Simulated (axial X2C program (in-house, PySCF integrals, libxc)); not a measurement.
## Run report: YbBr, relativistic diatomic calculation

YbBr, single determinant with Ω = 3/2 (not the lowest found). The distance is the PBE0 minimum at charge 0. Computed at this level: expectation values, HF and Kohn-Sham, two-component X2C with atomic mean-field Coulomb and Gaunt terms, Yb dyall-cv3z, Br dyall-cv3z (cores contracted) (axial X2C program (in-house, PySCF integrals, libxc)).

**Input file**
```
{"zs": [70, 35], "q": 0, "bas": ["dyall-cv3z", "dyall-cv3z"], "r0": 2.84, "levels": ["PBE0", "HF", "BHandHLYP", "B3LYP", "LDA"], "nst": 2}
```

The line is the task of a batch: nuclear charges, charge, bases, the levels to run, a first guess of the distance and further settings. This report covers the levels named above. The log is that of the reference distance, started from orbitals converged before.

Hardware: 1 thread of Arm Neoverse V1, 24 GiB of memory available, shared host.

Launched within a batch (the task file carries these settings):
```bash
python <driver script> task.json out
```

**The program's output**
```
two-component X2C + atomic mean field  PBE0
basis functions 283  fitting functions 1468  grid points 5802
iter        total energy     max residual
   1     -16661.958430351     8.95e-05
   2     -16661.958430400     3.41e-05
   3     -16661.958430425     2.96e-05
   4     -16661.958430437     3.40e-05
   5     -16661.958430440     1.67e-05
   6     -16661.958430444     8.36e-06
converged
one-electron -23870.22198147  Coulomb 7120.72808779  exact exchange -95.79899510  xc functional -293.77547125  nuclear repulsion 489.60882430  atomic mean-field constant -12.49889472
```

**Expectation values by level of theory**

```tsv
quantity	PBE0	HF	BHandHLYP	B3LYP	LDA
effective field for an electron dipole moment (GV/cm)	1.25	−49.0	0.867	0.884	0.321
field gradient at the first nucleus (a.u.)	−0.553	−1.71	−1.05	−0.518	−0.839
field gradient at the second nucleus (a.u.)	0.655	0.524	0.677	0.192	−1.45
A∥/gI, first nucleus (MHz)	922	880	934	862	580
A∥/gI, second nucleus (MHz)	12.6	−5.06	−3.18	52.9	232
```

Each column comes from one determinant, in a basis with contracted cores. The levels disagree widely: the effective field runs from −49.0 to 1.25 GV/cm, A∥/gI at the second nucleus runs from −5.06 to 232 MHz, the field gradient at the first nucleus runs from −1.71 to −0.518 a.u. and the field gradient at the second nucleus runs from −1.45 to 0.677 a.u. They may not all have settled in the same state, and these values aren't reliable properties of the molecule.

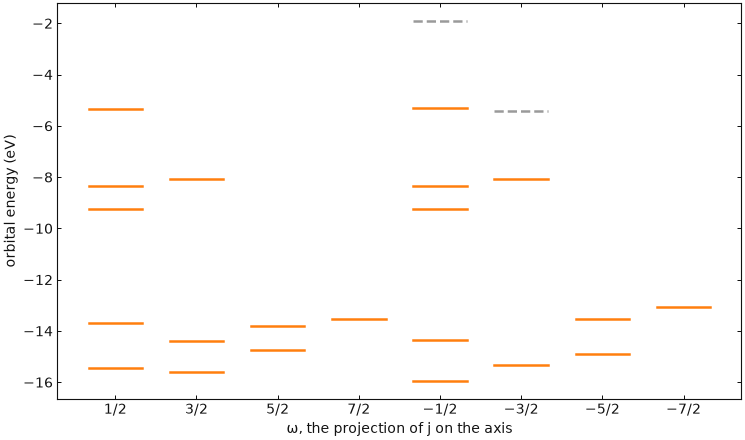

*Orbital energies (PBE0) near the frontier at 2.65 Å, filled (solid) and empty (dashed).*

The highest filled spinor (−1/2; 76 % Yb s, 11 % Yb d) lies at −5.30 eV, the lowest empty one (−3/2; 97 % Yb f, 2 % Br p) at −5.43 eV.

**Key numbers**

- outcome: converged; the levels of theory disagree widely
- wall time: 17 s
- peak memory: 0.67 GiB
